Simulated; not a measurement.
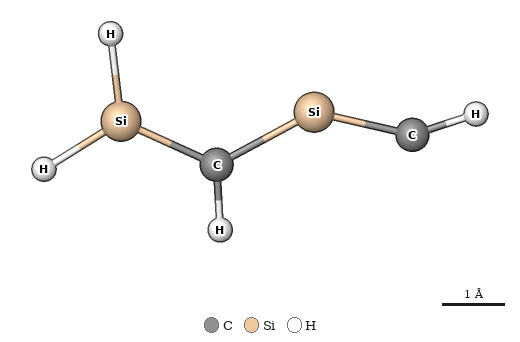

C2H4Si2, before the relaxation. Style: ball-and-stick. Shown at a tilt.



Method: RKS PBE0-D4/def2-TZVP.

Input file:
```yaml
crystal:
  periodic: [false, false, false]
  atoms:
    - {symbol: C, position_ang: [-0.980181, 2.231676, -0.129200]}
    - {symbol: Si, position_ang: [-0.617371, 0.662718, 0.265238]}
    - {symbol: C, position_ang: [0.448922, -0.670523, -0.373072]}
    - {symbol: Si, position_ang: [0.600050, -2.260485, 0.306691]}
    - {symbol: H, position_ang: [1.042378, -0.421365, -1.271710]}
    - {symbol: H, position_ang: [-1.546957, 3.141321, 0.104110]}
    - {symbol: H, position_ang: [1.503919, -3.292868, -0.283966]}
    - {symbol: H, position_ang: [-0.164261, -2.681186, 1.519551]}
basis:
  gaussian: {orbitals: def2-TZVP}
hamiltonian: {xc: pbe0, dispersion: d4}
relax: {f_tol: 0.005, max_steps: 200}
```

Launched with:
```bash
dft run in.yaml --threads 2 --pin off --events-out ev --progress --plain --max-ram 4352MiB
```

### What does the optimiser find from here?

The largest move after the best rigid fit is that of H8, 0.11 Å. By element the largest moves are H 0.11 Å, C 0.06 Å, Si 0.05 Å. Near-neighbour distances that change, for instance: C3–Si4 1.736 → 1.708 Å, C1–Si2 1.658 → 1.630 Å, C1–H6 1.097 → 1.077 Å, C3–H5 1.105 → 1.087 Å. Among the angles between lasting bonds that change: Si2–C3–Si4 125.7° → 123.2°, C1–Si2–C3 137.5° → 139.5°. The energy falls by 1.13 kcal/mol in 7 geometry steps. The largest force component goes from 0.59 to 0.0041 eV/Å. The run took 31 s on 2 threads of Arm Neoverse V2 (shared host).

History of the run:

```json
{"step": "0", "E − E(0), kcal/mol": "0.00", "largest force component, eV/Å": "0.5934"}
{"step": "1", "E − E(0), kcal/mol": "-0.92", "largest force component, eV/Å": "0.2966"}
{"step": "2", "E − E(0), kcal/mol": "-1.08", "largest force component, eV/Å": "0.0767"}
{"step": "3", "E − E(0), kcal/mol": "-1.12", "largest force component, eV/Å": "0.0391"}
{"step": "4", "E − E(0), kcal/mol": "-1.12", "largest force component, eV/Å": "0.1006"}
{"step": "5", "E − E(0), kcal/mol": "-1.13", "largest force component, eV/Å": "0.0172"}
{"step": "6", "E − E(0), kcal/mol": "-1.13", "largest force component, eV/Å": "0.0077"}
{"step": "7", "E − E(0), kcal/mol": "-1.13", "largest force component, eV/Å": "0.0041"}
```

The structure at the end:

```xyz
8

C    -0.9876    2.1842   -0.0925
Si   -0.5835    0.6396    0.2360
C     0.4801   -0.6696   -0.4119
Si    0.5913   -2.2197    0.2960
H     1.0659   -0.4306   -1.2958
H    -1.5526    3.0691    0.1476
H     1.4627   -3.2858   -0.2385
H    -0.1898   -2.5780    1.4966
```

The end point in the same view:

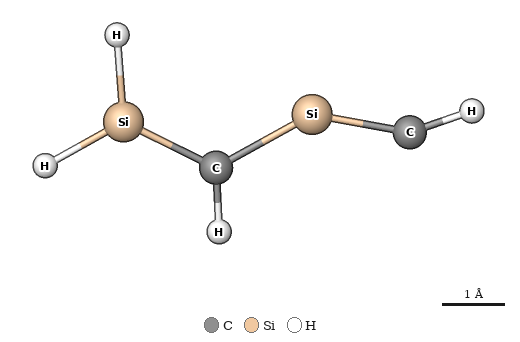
